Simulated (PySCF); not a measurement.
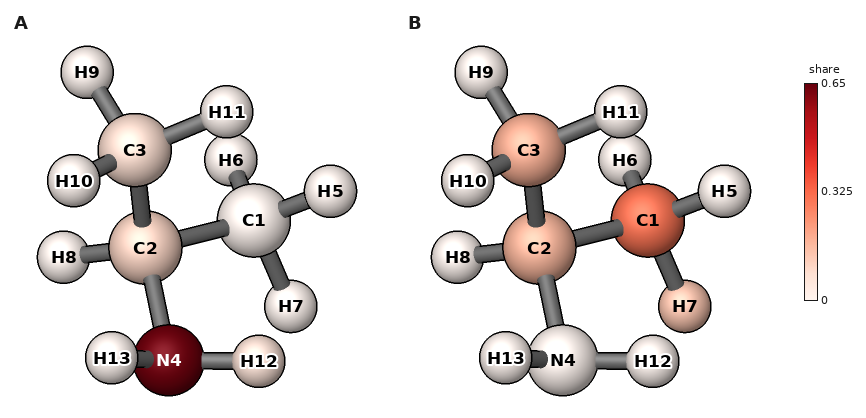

Each panel colours the atoms by their Löwdin share in one orbital (up to four of the largest shares; other atoms are shown as zero). Geometry: a frame of a GFN2-xTB molecular-dynamics simulation, not a minimum. Computed with PBE0/def2-SVPD (PySCF 2.14.0).

The panels show the HOMO−1, HOMO, in some order. Which is which?

A: HOMO, −6.72 eV; N4 0.64, C2 0.10, C3 0.08, H12 0.06
B: HOMO−1, −9.30 eV; C1 0.30, C3 0.18, C2 0.17, H7 0.14

The TDDFT PBE0/def2-SVPD run behind this (13 atoms in its input) took 25 s of wall time on one thread (processor not recorded).
